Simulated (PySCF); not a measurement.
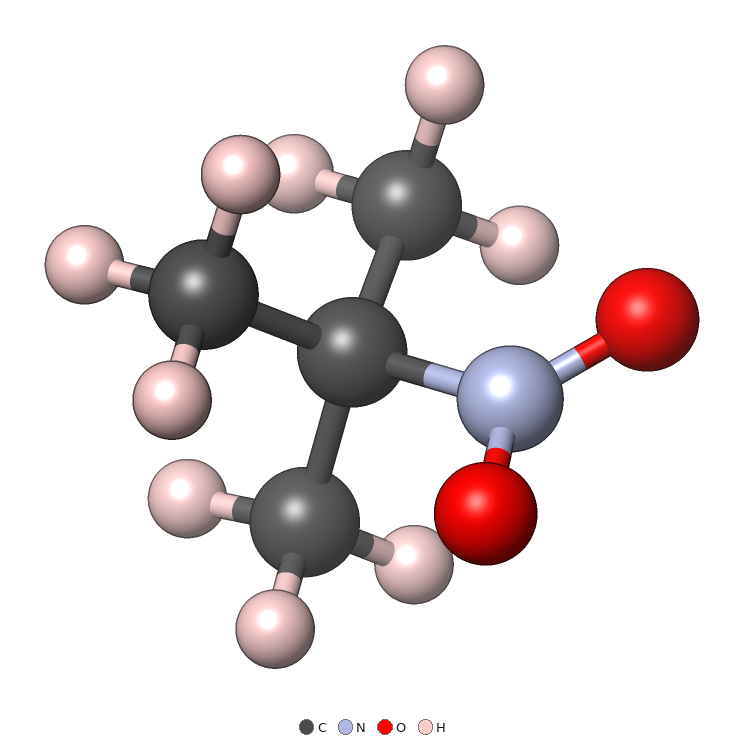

Rendered structure (ball-and-stick style). Every bond is drawn as one stick, whatever its order.

What does the picture show?

It has 16 atoms: 4 carbon, 9 hydrogen, 1 nitrogen and 2 oxygen (C₄H₉NO₂). As SMILES it reads `CC(C)(C)[N+](=O)[O-]`. It has no ring. Coordination: 4 C tetrahedral; 1 N trigonal planar.

More results for the same structure follow; atom numbers are the same in all pictures, views and colours differ. The computed structure is the end point of a PBE0-D3(BJ)/def2-SVP optimisation. No frequency run is at hand to confirm it as a minimum.

Charges

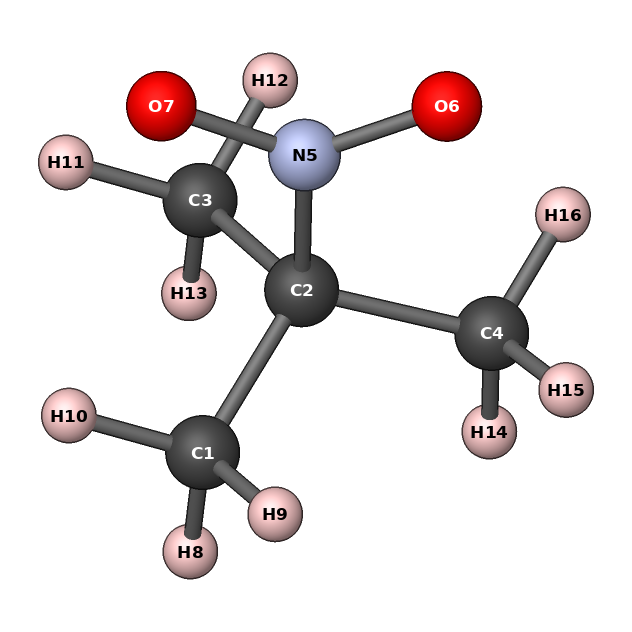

The questions are on Hirshfeld charges. No frequency run is at hand to confirm it as a minimum. Method: PBE0/STO-3G, gas phase (PySCF 2.14.0).

Give the Hirshfeld charges atom by atom.

| atom | value (e) |
| --- | --- |
| C1 | −0.04 |
| C2 | 0.08 |
| C3 | −0.04 |
| C4 | −0.04 |
| N5 | 0.20 |
| O6 | −0.17 |
| O7 | −0.18 |
| H8 | 0.02 |
| H9 | 0.02 |
| H10 | 0.02 |
| H11 | 0.02 |
| H12 | 0.02 |
| H13 | 0.02 |
| H14 | 0.02 |
| H15 | 0.02 |
| H16 | 0.02 |

NMR shielding

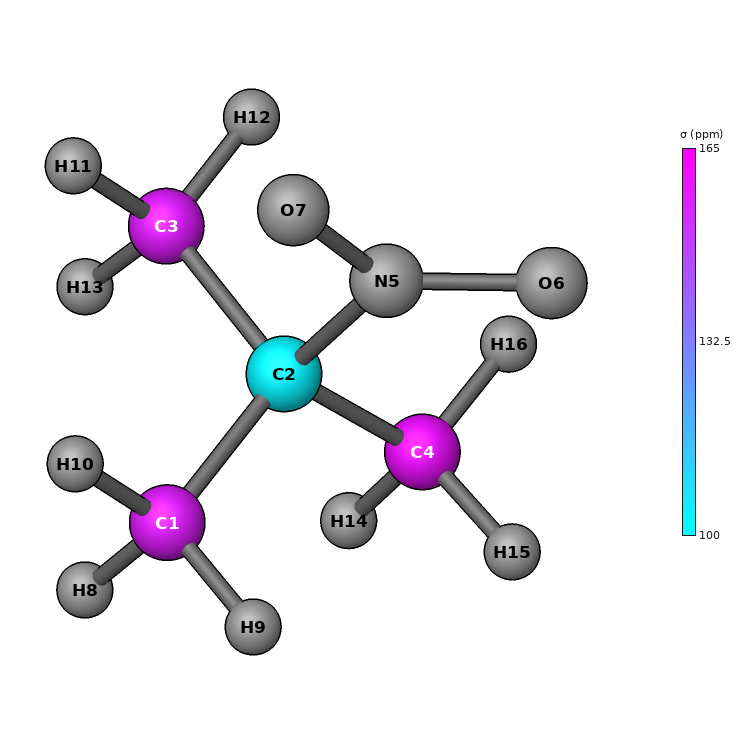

Atoms are coloured by their isotropic NMR shieldings (C only, the others grey). No frequency run is at hand to confirm it as a minimum. Properties computed with GIAO PBE0/6-311+G(2d,p) NMR shielding, non-relativistic, gas phase (PySCF 2.14.0).

List the isotropic NMR shieldings of the C atoms.

```csv
atom,σ (ppm)
C1,157.1
C2,102.6
C3,157.1
C4,160.3
```

Electronic properties

No frequency run is at hand to confirm it as a minimum. Properties computed with B3LYP/pcSseg-1, gas phase (PySCF 2.14.0).

Question: What is the HOMO–LUMO gap?

Answer: 6.35 eV.

Question: Estimate the HOMO energy (Kohn–Sham orbital).

Answer: −8.15 eV.

Question: Give the dipole moment at this level.

Answer: 3.75 D.

Wall-clock times with 16 atoms in the input: PBE0/STO-3G NMR shielding, 3 s; B3LYP/pcSseg-1 NMR shielding, 12 s; PBE0/6-311+G(2d,p) NMR shielding, 26 s; PBE0-D3(BJ)/def2-SVP geometry optimisation, 41 s. They ran on one thread of Intel Xeon 6975P-C. Each time covers all that its run computed. The hosts were shared, so the times are rough.
